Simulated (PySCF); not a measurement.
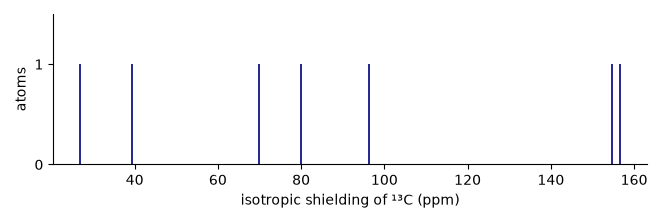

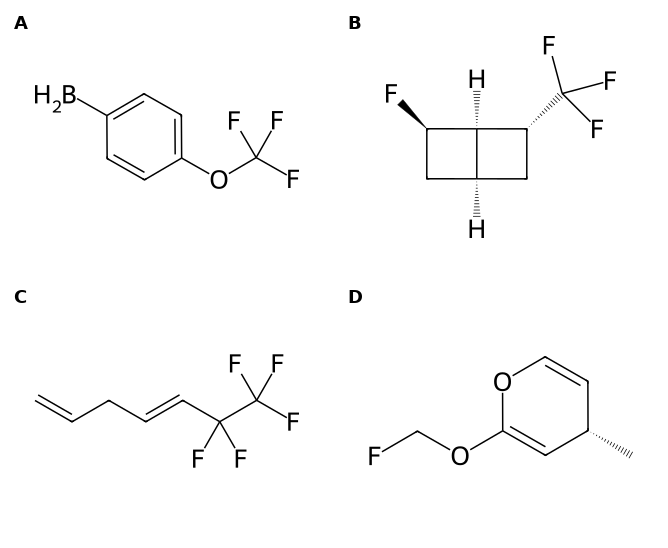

The sticks are computed shieldings of one of the molecules, for one fixed geometry (PBE0-D3(BJ)/def2-SVP) with near-equal lines merged to their mean. Low shielding means a high chemical shift. Method: GIAO PBE0/pcSseg-1 NMR shielding, non-relativistic, IEF-PCM acetonitrile (PySCF 2.14.0).

> Match the spectrum to a structure.

D, `C[C@H]1C=COC(OCF)=C1`. Its 7 C atoms give lines at 26.9, 39.4, 69.8, 80.0, 96.3, 154.6, 156.6 ppm.

Run times: 4 timed runs behind this (PBE0/pcSseg-1 NMR shielding; inputs of 18 to 19 atoms) took 71 s to 2.3 min of wall time each, on one thread (processor not recorded).
